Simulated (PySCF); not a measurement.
## Electronic structure of C3H16BNSi2 in real space

Input file:

```
{"job": {"kind": "nmr", "xc": "PBE0", "basis": "pcSseg-1"}, "charge": 0, "multiplicity": 1}
B     -1.913553     0.877338    -0.720005
N     -1.109585    -0.247681     0.177034
C     -1.422969    -0.066944     1.588823
Si     0.668694    -0.256326    -0.213764
C      0.770720    -1.195719    -1.871145
C      1.456890    -1.406108     1.104818
Si     1.454980     1.931346    -0.154633
H     -3.073241     0.742643    -0.472559
H     -1.664908     0.644996    -1.864363
H     -1.485085     1.941865    -0.375092
H     -1.544755    -1.110516    -0.134546
H     -1.015349    -0.872243     2.203562
H     -1.005882     0.880781     1.923772
H     -2.502751    -0.023679     1.725396
H      1.793841    -1.226208    -2.233550
H      0.169847    -0.701900    -2.628114
H      0.423049    -2.224244    -1.793774
H      2.469568    -1.658260     0.807124
H      0.916762    -2.342260     1.230933
H      1.522259    -0.927564     2.077787
H      1.188887     2.692385    -1.370999
H      0.976513     2.690385     1.006064
H      2.921314     1.884896    -0.002690
```

Launched as:

```sh
OMP_NUM_THREADS=1 python probes_run.py task.json out
```

Geometry: GFN2-xTB.

Theory: PySCF 2.14.0, PBE0/pcSseg-1, SCF density, gas phase, non-relativistic.

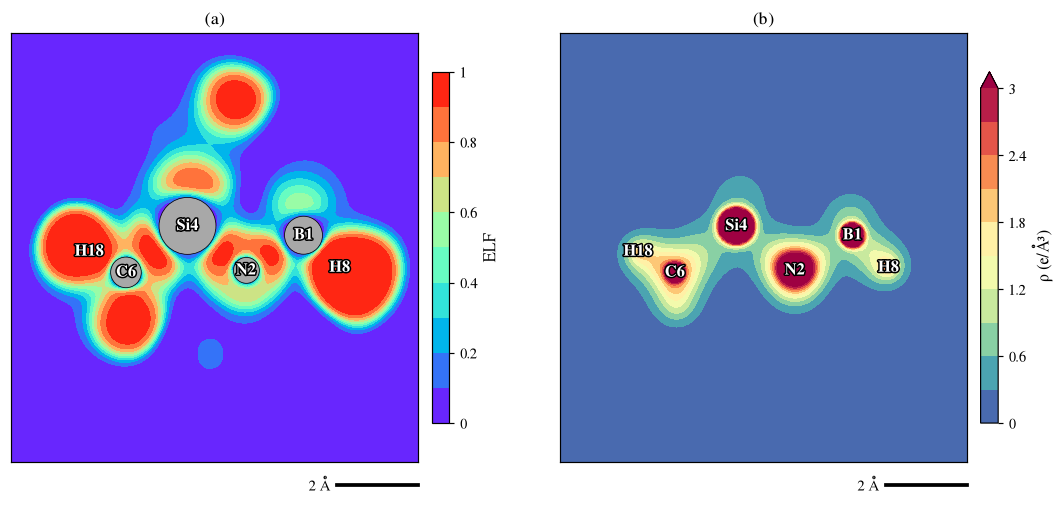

Figure 1. (a) ELF; (b) total electron density on the plane of atoms N2, B1 and H8. Grey discs cover the atomic cores in the ELF map.

Read the bonding off the picture.

Answer. The plane passes through B, N, Si, C and H nuclei. B–N (1.65 Å): ρ is about 1.1 e/Å³ halfway; the ELF peaks at about 0.95 between the atoms: a shared but strongly polarised pair. Si–N (1.82 Å): ρ at the midpoint is about 0.94 e/Å³; the ELF peaks at about 0.95 between the atoms; a shared but strongly polarised pair. C–Si (1.92 Å): ρ is about 0.9 e/Å³ halfway; the ELF peaks at about 0.95 between the atoms (a covalent bond). C–H (1.09 Å): ρ at the midpoint is about 1.9 e/Å³; the ELF climbs to about 1 towards the hydrogen, as it does in any bond to H; a covalent bond by its length.

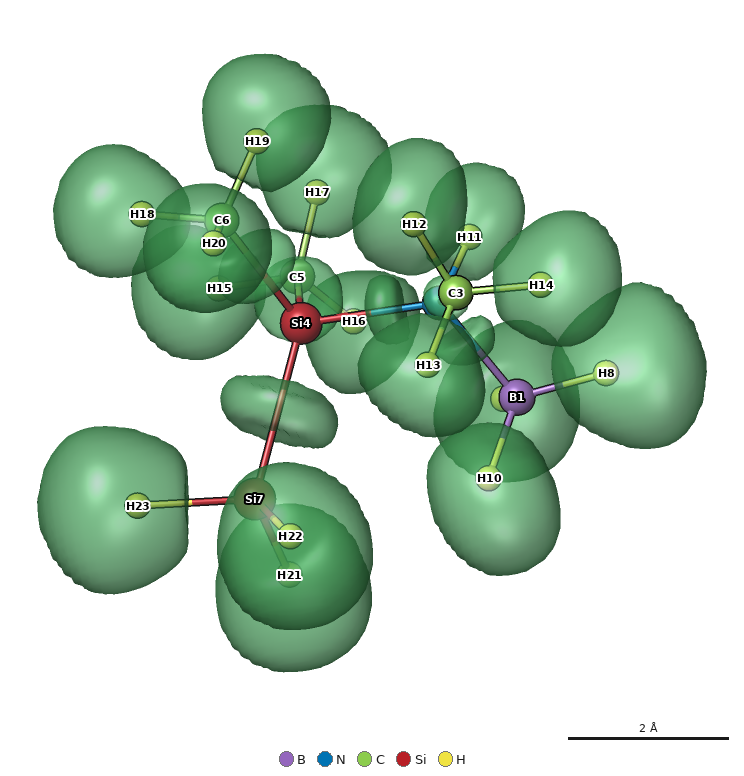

Figure 2. Isosurface of the ELF at 0.85 (green), seen at a tilt. Core shells and regions of very low density are left out.

Identify the bonds, lone pairs and shells in this picture.

Answer. The ELF exceeds this value in one region between bonded B–N atoms (shared pairs), one region between bonded C–N atoms (shared pairs), two regions between bonded C–Si atoms (shared pairs), one region between bonded N–Si atoms (shared pairs), one region between bonded Si–Si atoms (shared pairs) and 16 regions around hydrogen nuclei. Profiles from the grid: C–N (1.46 Å): the ELF peaks at about 0.95 between the atoms, as expected for a covalent bond.

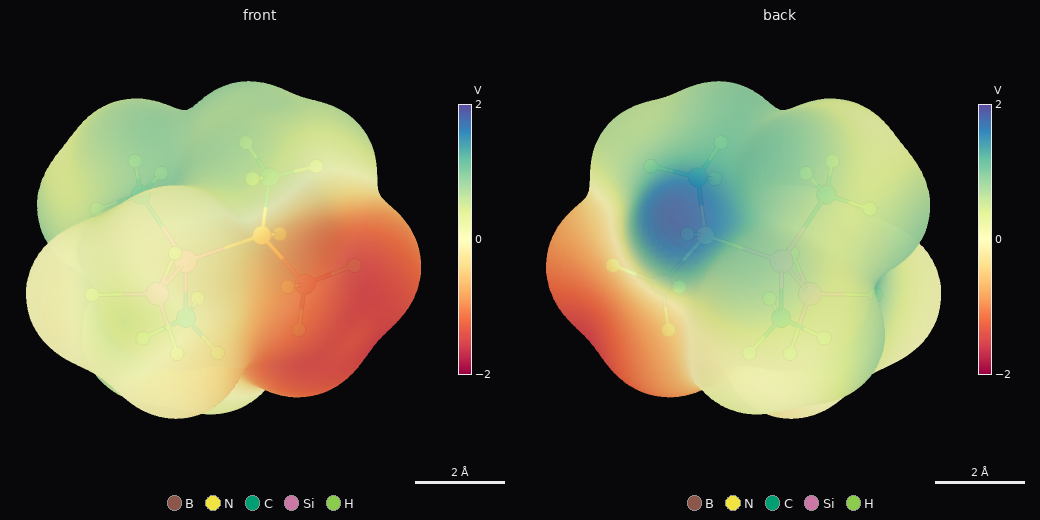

Figure 3. The electrostatic potential painted on the density surface at 0.001 e/bohr³, seen from the front and from behind; the colour scale runs from red (negative) to blue (positive).

Which sites attract a positive test charge, and which a negative one?

Answer. A positive charge is drawn to the negative regions and a negative charge to the positive ones. The most negative region (about −1.5 V) lies over H9, the most positive (about +1.8 V) over H11.

How polar is the molecule by this calculation?

Answer. Its dipole moment is 5.00 D.

The PBE0/pcSseg-1 NMR shielding run behind this (23 atoms in its input) took 48 s on one thread of Arm Neoverse V2, with a peak memory of 1 GiB. The host was shared, so the time is rough.
